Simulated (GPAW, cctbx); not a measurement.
# What bonds do to a routine refinement of HfO₂

HfO₂ (space group Fm3̄m, No. 225); a = 5.097 Å. X-ray intensities were simulated from a PBE density from GPAW (a 550 eV cutoff and 6 × 6 × 6 k-points), with known thermal motion and noise (60,000 counts for the strongest reflection, and 1 % on top), and then refined in cctbx with spherical atoms, as is usual. The goodness of fit tells how far the misfit exceeds the noise, for three ranges of the data; d is the spacing of the reflecting planes.

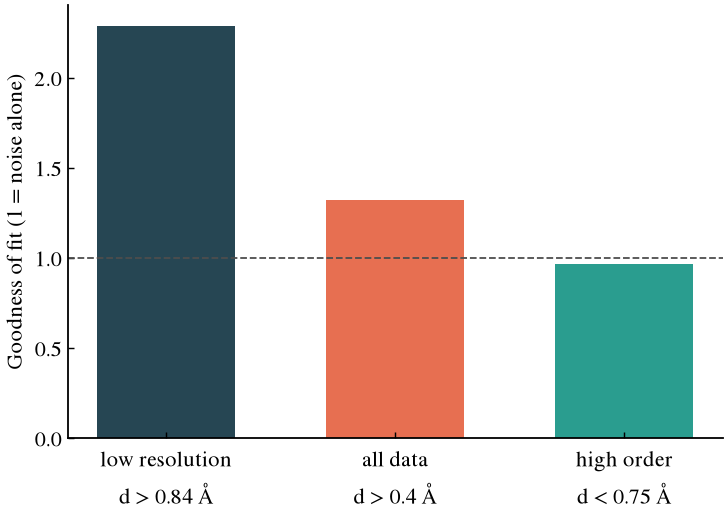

With the low-resolution data alone the goodness of fit is 2.3, with the high-order data 1.0. The shared and shifted outer electrons show at low angles; at high angles the cores do nearly all of the scattering, and they stay spherical. In all three fits the displacement parameters stay within 5 % or three standard uncertainties of the true ones.

```
          data  unique reflections  goodness of fit  R1 (%)
low resolution                  15             2.29    0.27
      all data                  79             1.32    0.20
    high order                  61             0.97    0.15
```

Pure HfO₂ takes this form only at high temperature.

What the underlying runs cost (HfO2), on shared hosts:

| program | run | level | atoms | k-mesh | cutoff | hardware | runs | wall time |
| --- | --- | --- | --- | --- | --- | --- | --- | --- |
| GPAW | SCF and density | PBE | 3 | 6×6×6 | 550 eV | 4 MPI ranks of Arm Neoverse N1 | 1 | 9.4 s |
| cctbx | simulated reflections | – | – | – | – | 1 thread of Arm Neoverse N1 | 1 | 0.36 s |
| cctbx | refinement | – | – | – | – | 1 thread of Arm Neoverse N1 | 3 | 0.46 to 0.54 s each |

Each time is that of one step. Some steps read the files of earlier runs, which need not all be listed here.
